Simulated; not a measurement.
**Molecular dynamics, with input and output: CH4O2Se (part 2 of 2)**

Continued. System: CH4O2Se, SMILES OC(O)[SeH]. Method: RKS PBE-d3bj/6-31G*. The geometry comes from this level: PBE0-D4/def2-TZVP.

Geometry of the input (Å):
```
O  -0.5803  0.9763  -0.8586
C  0.1632  0.3720  0.1252
O  1.3624  0.0641  -0.4690
Se -0.7522  -1.2476  0.9014
H  -1.4643  1.1323  -0.5150
H  0.2878  1.0156  1.0097
H  1.8833  -0.4504  0.1537
H  -0.8078  -1.9194  -0.4032
```

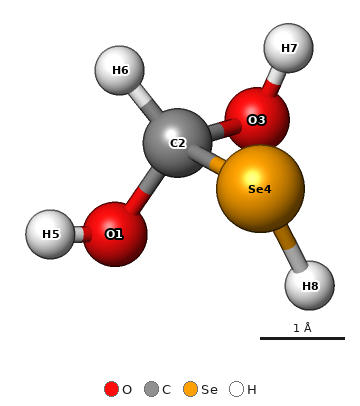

**Figure 1.** The geometry at step 20 of the log (ball-and-stick view, seen at a tilt; atoms are numbered from 1 in the order of the input).

### Trajectory as extended XYZ, continued
```
8
Properties=species:S:1:pos:R:3:forces:R:3 step=9 time_fs=9.0 energy=-70521.64408 temperature=447.9
O    -0.5810    0.9681   -0.8475    1.1273   0.2594  -0.1061
C     0.1891    0.4207    0.1743   -0.5700  -1.1474   0.0030
O     1.3643    0.0352   -0.4291   -0.0318   1.0665  -1.0725
Se   -0.7531   -1.2456    0.8796   -0.4129  -0.4648   0.8251
H    -1.3831    1.3590   -0.4802   -0.4497   0.1034   0.4572
H     0.2542    0.9564    1.1479    0.2903   0.6462  -0.4901
H     1.9825   -0.3949    0.1690    0.0527  -0.2904   0.8059
H    -0.8006   -1.8236   -0.4680   -0.0060  -0.1729  -0.4225
8
Properties=species:S:1:pos:R:3:forces:R:3 step=10 time_fs=10.0 energy=-70521.56905 temperature=354.6
O    -0.5845    0.9707   -0.8504    3.2349  -0.9522  -0.7232
C     0.1877    0.4226    0.1844   -0.5087  -1.1388  -0.7250
O     1.3644    0.0332   -0.4284    0.6361   0.5246  -0.0631
Se   -0.7518   -1.2456    0.8776   -0.3751  -0.0846   1.5906
H    -1.3323    1.3591   -0.4749   -2.5910   1.2438   1.3538
H     0.2604    0.9835    1.1338    0.2612   0.6304  -0.2492
H     1.9874   -0.3917    0.2094   -0.6410   0.2232  -0.0464
H    -0.7996   -1.8014   -0.4449   -0.0164  -0.4464  -1.1373
8
Properties=species:S:1:pos:R:3:forces:R:3 step=11 time_fs=11.0 energy=-70521.52627 temperature=288.6
O    -0.5861    0.9730   -0.8535    3.4012  -1.2172  -0.6363
C     0.1862    0.4238    0.1929   -0.4682  -1.0727  -1.3033
O     1.3640    0.0326   -0.4276    1.1100   0.1334   0.7853
Se   -0.7509   -1.2456    0.8756   -0.3436   0.1603   2.0743
H    -1.3116    1.3721   -0.4561   -2.8351   1.4634   1.4276
H     0.2673    1.0133    1.1163    0.2318   0.5855  -0.0209
H     1.9855   -0.3835    0.2518   -1.0745   0.5446  -0.7549
H    -0.7986   -1.7827   -0.4361   -0.0216  -0.5973  -1.5717
8
Properties=species:S:1:pos:R:3:forces:R:3 step=12 time_fs=12.0 energy=-70521.60601 temperature=313.2
O    -0.5857    0.9753   -0.8567    1.5708  -0.3218   0.4352
C     0.1847    0.4244    0.1990   -0.4428  -0.9039  -1.6575
O     1.3645    0.0320   -0.4261    1.1964  -0.0051   1.2554
Se   -0.7502   -1.2460    0.8743   -0.3257   0.2145   2.0954
H    -1.3233    1.4017   -0.4256   -1.0678   0.5172   0.4118
H     0.2769    1.0444    1.0985    0.1905   0.4720   0.1156
H     1.9724   -0.3701    0.2866   -1.1080   0.5947  -1.1038
H    -0.7948   -1.7712   -0.4431   -0.0133  -0.5675  -1.5521
8
Properties=species:S:1:pos:R:3:forces:R:3 step=13 time_fs=13.0 energy=-70521.65284 temperature=400.3
O    -0.5842    0.9774   -0.8593   -0.2417   0.6630   1.5060
C     0.1819    0.4237    0.2036   -0.3567  -0.6003  -1.8177
O     1.3666    0.0305   -0.4231    0.7602   0.1756   1.1771
Se   -0.7494   -1.2459    0.8738   -0.3284   0.0688   1.6193
H    -1.3454    1.4388   -0.3927    0.6852  -0.5260  -0.6664
H     0.2878    1.0775    1.0823    0.1284   0.2480   0.1150
H     1.9469   -0.3481    0.3068   -0.6549   0.3250  -0.8950
H    -0.7896   -1.7691   -0.4665    0.0078  -0.3541  -1.0383
8
Properties=species:S:1:pos:R:3:forces:R:3 step=14 time_fs=14.0 energy=-70521.61227 temperature=336.8
O    -0.5825    0.9801   -0.8601   -1.2400   1.2378   2.1075
C     0.1778    0.4227    0.2070   -0.1893  -0.1897  -1.8142
O     1.3697    0.0286   -0.4192   -0.0731   0.5879   0.5786
Se   -0.7485   -1.2449    0.8736   -0.3403  -0.1566   0.9382
H    -1.3581    1.4729   -0.3661    1.6066  -1.1454  -1.3004
H     0.3012    1.1102    1.0704    0.0337  -0.0727  -0.0210
H     1.9138   -0.3198    0.3165    0.1767  -0.1772  -0.1600
H    -0.7857   -1.7679   -0.5006    0.0256  -0.0840  -0.3285
8
Properties=species:S:1:pos:R:3:forces:R:3 step=15 time_fs=15.0 energy=-70521.53495 temperature=250.2
O    -0.5812    0.9838   -0.8593   -1.5342   1.4034   2.3079
C     0.1746    0.4210    0.2093   -0.0485   0.2423  -1.7616
O     1.3719    0.0264   -0.4153   -0.9057   1.0010  -0.2361
Se   -0.7477   -1.2437    0.8735   -0.3532  -0.3568   0.3120
H    -1.3526    1.4969   -0.3509    1.8234  -1.3513  -1.5236
H     0.3146    1.1385    1.0610   -0.0651  -0.3926  -0.1733
H     1.8838   -0.2928    0.3232    1.0495  -0.6843   0.7606
H    -0.7811   -1.7648   -0.5367    0.0338   0.1384   0.3141
8
Properties=species:S:1:pos:R:3:forces:R:3 step=16 time_fs=16.0 energy=-70521.49521 temperature=192.7
O    -0.5804    0.9888   -0.8567   -1.3191   1.2169   2.2069
C     0.1724    0.4184    0.2121    0.0824   0.6075  -1.7668
O     1.3740    0.0235   -0.4126   -1.3223   1.1589  -0.6038
Se   -0.7472   -1.2425    0.8739   -0.3654  -0.5046  -0.1707
H    -1.3321    1.5069   -0.3471    1.5450  -1.2130  -1.4266
H     0.3260    1.1616    1.0521   -0.1430  -0.6522  -0.2607
H     1.8665   -0.2747    0.3341    1.4861  -0.9096   1.2128
H    -0.7772   -1.7616   -0.5684    0.0363   0.2962   0.8089
8
Properties=species:S:1:pos:R:3:forces:R:3 step=17 time_fs=17.0 energy=-70521.51503 temperature=232.8
O    -0.5806    0.9948   -0.8530   -0.5573   0.6287   1.7574
C     0.1710    0.4156    0.2153    0.1921   0.8965  -1.8442
O     1.3756    0.0210   -0.4112   -1.1344   0.9686  -0.1703
Se   -0.7466   -1.2412    0.8742   -0.3770  -0.5985  -0.4985
H    -1.2988    1.5080   -0.3564    0.7498  -0.6900  -0.9532
H     0.3367    1.1792    1.0419   -0.2091  -0.8251  -0.2644
H     1.8627   -0.2652    0.3540    1.3020  -0.7704   0.8283
H    -0.7729   -1.7563   -0.5933    0.0338   0.3903   1.1449
8
Properties=species:S:1:pos:R:3:forces:R:3 step=18 time_fs=18.0 energy=-70521.51361 temperature=292.9
O    -0.5808    1.0023   -0.8481    0.9817  -0.5839   0.7092
C     0.1696    0.4130    0.2173    0.2679   1.1039  -1.9289
O     1.3759    0.0201   -0.4099   -0.5877   0.6018   0.6881
Se   -0.7456   -1.2399    0.8744   -0.3921  -0.6331  -0.6455
H    -1.2544    1.5041   -0.3785   -0.8201   0.4525   0.0965
H     0.3458    1.1903    1.0291   -0.2619  -0.8934  -0.1745
H     1.8665   -0.2591    0.3810    0.7860  -0.4603  -0.0365
H    -0.7676   -1.7474   -0.6066    0.0263   0.4125   1.2915
8
Properties=species:S:1:pos:R:3:forces:R:3 step=19 time_fs=19.0 energy=-70521.40569 temperature=211.9
O    -0.5807    1.0106   -0.8412    2.9782  -2.2375  -0.7346
C     0.1678    0.4115    0.2182    0.3164   1.1708  -1.9931
O     1.3753    0.0198   -0.4076   -0.0470   0.2766   1.4368
Se   -0.7447   -1.2388    0.8746   -0.4127  -0.6118  -0.6084
H    -1.2151    1.5036   -0.4034   -2.8225   2.0323   1.4943
H     0.3535    1.1918    1.0160   -0.2931  -0.8233   0.0122
H     1.8750   -0.2556    0.4066    0.2629  -0.1762  -0.8527
H    -0.7643   -1.7351   -0.6060    0.0178   0.3690   1.2454
8
Properties=species:S:1:pos:R:3:forces:R:3 step=20 time_fs=20.0 energy=-70521.38404 temperature=194.3
O    -0.5803    1.0178   -0.8342    3.4150  -2.7335  -1.1912
C     0.1661    0.4113    0.2181    0.3067   1.1016  -1.9902
O     1.3743    0.0198   -0.4040    0.2995   0.0941   1.7528
Se   -0.7441   -1.2382    0.8747   -0.4279  -0.5421  -0.4188
H    -1.2030    1.5240   -0.4146   -3.2214   2.4524   1.8416
H     0.3578    1.1842    1.0055   -0.2832  -0.6308   0.2658
H     1.8866   -0.2539    0.4206   -0.0923  -0.0072  -1.2939
H    -0.7612   -1.7179   -0.5948    0.0036   0.2654   1.0338
8
Properties=species:S:1:pos:R:3:forces:R:3 step=21 time_fs=21.0 energy=-70521.54028 temperature=325.2
O    -0.5788    1.0231   -0.8284    1.5636  -1.2906  -0.2719
C     0.1646    0.4121    0.2157    0.2539   0.9596  -1.8623
O     1.3739    0.0208   -0.3986    0.3798   0.0549   1.5637
Se   -0.7439   -1.2381    0.8748   -0.4324  -0.4266  -0.0754
H    -1.2229    1.5697   -0.4069   -1.3262   0.9546   0.7272
H     0.3595    1.1704    0.9984   -0.2470  -0.3757   0.5375
H     1.8925   -0.2540    0.4216   -0.1736   0.0190  -1.2713
H    -0.7556   -1.6991   -0.5744   -0.0182   0.1048   0.6524
8
Properties=species:S:1:pos:R:3:forces:R:3 step=22 time_fs=22.0 energy=-70521.59202 temperature=419.2
O    -0.5773    1.0273   -0.8237   -0.4055   0.4089   0.6320
C     0.1641    0.4136    0.2113    0.1489   0.7431  -1.6855
O     1.3736    0.0226   -0.3917    0.2218   0.1454   0.9112
Se   -0.7443   -1.2385    0.8748   -0.4288  -0.2517   0.4518
H    -1.2538    1.6284   -0.3913    0.6907  -0.7831  -0.4026
H     0.3592    1.1516    0.9930   -0.1902  -0.0525   0.8475
H     1.8933   -0.2554    0.4103    0.0070  -0.0889  -0.8239
H    -0.7484   -1.6775   -0.5470   -0.0439  -0.1213   0.0696
8
Properties=species:S:1:pos:R:3:forces:R:3 step=23 time_fs=23.0 energy=-70521.50545 temperature=335.8
O    -0.5767    1.0324   -0.8193   -1.3698   1.3482   0.9685
C     0.1645    0.4155    0.2068    0.0316   0.5279  -1.4920
O     1.3736    0.0252   -0.3839   -0.1129   0.3483  -0.0360
Se   -0.7451   -1.2389    0.8744   -0.4246  -0.0296   1.1280
H    -1.2730    1.6808   -0.3816    1.7227  -1.7643  -0.9063
H     0.3571    1.1309    0.9927   -0.1342   0.2675   1.1181
H     1.8955   -0.2565    0.3905    0.3578  -0.2949  -0.0947
H    -0.7396   -1.6494   -0.5187   -0.0705  -0.4031  -0.6855
8
Properties=species:S:1:pos:R:3:forces:R:3 step=24 time_fs=24.0 energy=-70521.42478 temperature=270.7
O    -0.5774    1.0385   -0.8144   -1.5879   1.6659   0.9533
C     0.1656    0.4173    0.2023   -0.0612   0.4705  -1.1276
O     1.3732    0.0287   -0.3760   -0.4527   0.5843  -0.9831
Se   -0.7456   -1.2391    0.8737   -0.4338   0.1306   1.6836
H    -1.2728    1.7166   -0.3806    2.0214  -2.1188  -0.9876
H     0.3528    1.1104    1.0036   -0.1169   0.4257   1.1596
H     1.9004   -0.2584    0.3703    0.7224  -0.5178   0.6329
H    -0.7302   -1.6234   -0.4996   -0.0913  -0.6404  -1.3311
8
Properties=species:S:1:pos:R:3:forces:R:3 step=25 time_fs=25.0 energy=-70521.44658 temperature=296.2
O    -0.5785    1.0451   -0.8079   -1.3168   1.5207   0.6924
C     0.1671    0.4188    0.1970   -0.0948   0.6153  -0.4274
O     1.3713    0.0324   -0.3684   -0.4090   0.6550  -1.4871
Se   -0.7458   -1.2388    0.8733   -0.4568   0.1688   1.9015
H    -1.2542    1.7315   -0.3862    1.8178  -1.9820  -0.7969
H     0.3487    1.0922    1.0265   -0.1635   0.3497   0.8721
H     1.9145   -0.2655    0.3557    0.7321  -0.5599   0.8804
H    -0.7227   -1.6041   -0.4935   -0.1089  -0.7674  -1.6350
8
Properties=species:S:1:pos:R:3:forces:R:3 step=26 time_fs=26.0 energy=-70521.55346 temperature=364.4
O    -0.5792    1.0529   -0.8011   -0.4486   0.7328   0.1293
C     0.1690    0.4208    0.1911   -0.1121   0.8367   0.4472
O     1.3684    0.0355   -0.3617    0.1599   0.4644  -1.3796
Se   -0.7458   -1.2383    0.8734   -0.4812   0.0842   1.6684
H    -1.2186    1.7244   -0.3983    0.9979  -1.1765  -0.2639
H     0.3464    1.0763    1.0563   -0.2488   0.1610   0.3775
H     1.9339   -0.2773    0.3529    0.2633  -0.3399   0.5030
H    -0.7182   -1.5918   -0.5023   -0.1304  -0.7627  -1.4820
8
Properties=species:S:1:pos:R:3:forces:R:3 step=27 time_fs=27.0 energy=-70521.58668 temperature=379.8
O    -0.5799    1.0606   -0.7954    1.2211  -0.9668  -0.8707
C     0.1714    0.4237    0.1850   -0.1679   1.0076   1.3097
O     1.3647    0.0370   -0.3565    0.9507   0.1757  -1.0146
Se   -0.7457   -1.2377    0.8741   -0.4971  -0.0871   1.0468
H    -1.1713    1.7019   -0.4103   -0.6478   0.5721   0.7516
H     0.3410    1.0642    1.0888   -0.3131  -0.0478  -0.1982
H     1.9542   -0.2909    0.3572   -0.3909  -0.0085  -0.0978
H    -0.7186   -1.5869   -0.5249   -0.1551  -0.6453  -0.9267
8
Properties=species:S:1:pos:R:3:forces:R:3 step=28 time_fs=28.0 energy=-70521.44997 temperature=255.1
O    -0.5799    1.0673   -0.7906    3.0416  -2.9514  -2.0653
C     0.1731    0.4268    0.1799   -0.1846   1.0555   2.0370
O     1.3616    0.0386   -0.3525    1.6458  -0.0693  -0.7094
Se   -0.7456   -1.2372    0.8752   -0.5074  -0.2805   0.2915
H    -1.1290    1.6808   -0.4094   -2.5053   2.6532   1.9545
H     0.3331    1.0566    1.1183   -0.3401  -0.2166  -0.7039
H     1.9754   -0.3029    0.3595   -0.9773   0.2890  -0.5853
H    -0.7233   -1.5886   -0.5554   -0.1728  -0.4799  -0.2191
8
Properties=species:S:1:pos:R:3:forces:R:3 step=29 time_fs=29.0 energy=-70521.40421 temperature=257.2
O    -0.5771    1.0725   -0.7871    2.9627  -2.8890  -2.1547
C     0.1741    0.4298    0.1762   -0.1376   0.9150   2.5110
O     1.3595    0.0406   -0.3491    2.0800  -0.2030  -0.6259
Se   -0.7456   -1.2364    0.8758   -0.5292  -0.4844  -0.4387
H    -1.1110    1.6838   -0.3840   -2.5517   2.7485   1.9806
H     0.3256    1.0453    1.1375   -0.3288  -0.2362  -0.9540
H     1.9910   -0.3111    0.3570   -1.3169   0.4551  -0.8021
H    -0.7305   -1.5940   -0.5907   -0.1784  -0.3062   0.4838
8
Properties=species:S:1:pos:R:3:forces:R:3 step=30 time_fs=30.0 energy=-70521.49394 temperature=310.2
O    -0.5727    1.0758   -0.7844    0.9878  -0.6264  -0.8474
C     0.1748    0.4332    0.1746   -0.0906   0.6615   2.7462
O     1.3584    0.0419   -0.3458    2.1740  -0.1696  -0.7657
Se   -0.7457   -1.2354    0.8761   -0.5611  -0.6608  -0.9835
H    -1.1215    1.7149   -0.3366   -0.7407   0.6623   0.5280
H     0.3157    1.0319    1.1465   -0.2612  -0.1463  -0.9720
H     1.9968   -0.3108    0.3513   -1.3347   0.4456  -0.7266
H    -0.7381   -1.5996   -0.6228   -0.1735  -0.1663   1.0211
```

### Summary

| quantity | value |
| --- | --- |
| outcome | finished |
| mean temperature over the second half | 287 K |
| trajectory | 30 steps, 30 fs |
| ensemble | nvt_langevin |
| temperature in the input | 700 K |
| time step | 1 fs |
| potential energy (last step) | −70521.4940 eV |
| mean-field energy (last step) | −70521.3449 eV |
| dispersion energy (last step) | −0.1491 eV |
| SCF solution under orbital rotations (last step) | stable |
| largest force (length of the vector) (last step) | 2.826 eV/Å |
| dipole moment (last step) | 2.48 D |
| hardware | 2 threads of Intel Xeon, 11 GiB of memory available, shared host |
| wall time | 44 s (CPU time 82 s) |
| peak memory | 0.19 GiB |

So short a trajectory is not equilibrated. The logged temperature at the start can lie below the typed one, since it is counted over all degrees of freedom. The mean temperature stays far from the 700 K of the thermostat over the second half: the run isn't equilibrated.
